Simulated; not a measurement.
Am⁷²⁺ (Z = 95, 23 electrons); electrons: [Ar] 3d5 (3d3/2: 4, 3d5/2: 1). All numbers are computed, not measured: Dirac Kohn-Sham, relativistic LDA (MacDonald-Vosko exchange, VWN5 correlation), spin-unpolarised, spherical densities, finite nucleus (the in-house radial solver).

```
Z 95
configuration [Ar] 3d5
relativity Dirac
functional lda_x_rel,vwn5
spin unpolarised
j_filling energy
nucleus finite rms 5.9048 fm
c 137.035999084
```

Wanted: the large and small radial components of the 3p3/2 spinor.

The spinor has κ = −2: the large component has l = 1 and 1 radial node (r = 0.0644 bohr), the small one has l = 2. The small component carries 1.1 % of the norm; ⟨r⟩ = 0.143 bohr and the eigenvalue is −9523 eV.

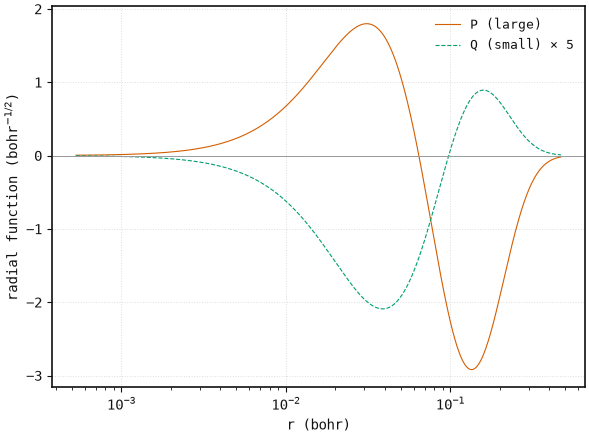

The run behind this took 0.07 s of wall time on one thread (processor not recorded).
